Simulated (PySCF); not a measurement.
# Single-point calculation of GeHF

- system: GeHF
- method: CCSDTQ/STO-6G, RHF (PySCF 2.14.0)

A bond length was changed on purpose from its optimised value. The run did not end well.

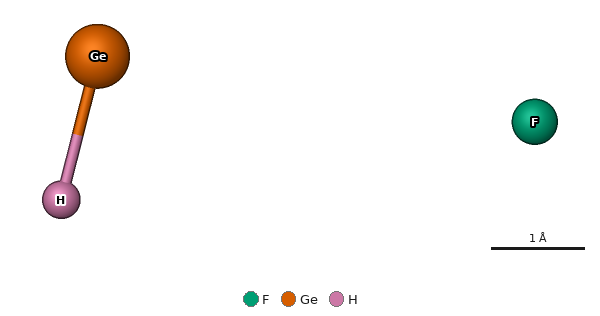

Figure 1. The structure (ball-and-stick view, seen at a tilt). Sticks mark near contacts.

### Input file (run.py)
```python
from pyscf import gto, scf, cc

molecule = gto.M(
    atom='''
F      5.794080     4.693923     3.626832
Ge    -1.243251     0.368875    -0.634192
H     -0.047621    -2.405054    -0.278546
''',
    basis='sto-6g',
    verbose=3,
    unit='bohr',
    max_memory=1860,
)

myscf = scf.RHF(molecule)
myscf.conv_tol = 1e-10
myscf.kernel()
if not myscf.converged:
    myscf = myscf.newton().run(myscf.mo_coeff, myscf.mo_occ)

mycc = cc.CCSDTQ(myscf, frozen=10)
mycc.kernel()
e_tot = mycc.e_tot
print('E = %.10f Eh' % e_tot)
```

Machine: 1 thread of Arm Neoverse V1, 24 GiB of memory available, shared host.

Launch command:
```bash
OMP_NUM_THREADS=1 python run.py
```

### Output
```
SCF not converged.
SCF energy = -2163.22537084656

WARN: HOMO 0.2490988220390159 > LUMO -0.05532778414964985 was found in the canonicalized orbitals.

converged SCF energy = -2163.23575031451
_make_eris_incore_RCCSDTQ
RCCSDTQ not converged
E(RCCSDTQ) = -2163.235750314511   E_corr = 0
E_corr(same-spin) = 0
E_corr(oppo-spin) = 0
E = -2163.2357503145 Eh
```

### Outcome

| quantity | value |
| --- | --- |
| outcome | not converged |
| total energy | −2163.235750 hartree |
| basis functions | 24 |
| T1 diagnostic | 0.000 |
| HOMO of the SCF reference | 6.78 eV |
| LUMO of the SCF reference | −1.51 eV |
| wall time | 38 s |
| peak memory | 0.15 GiB |

The run did not converge. Its last values are not results.
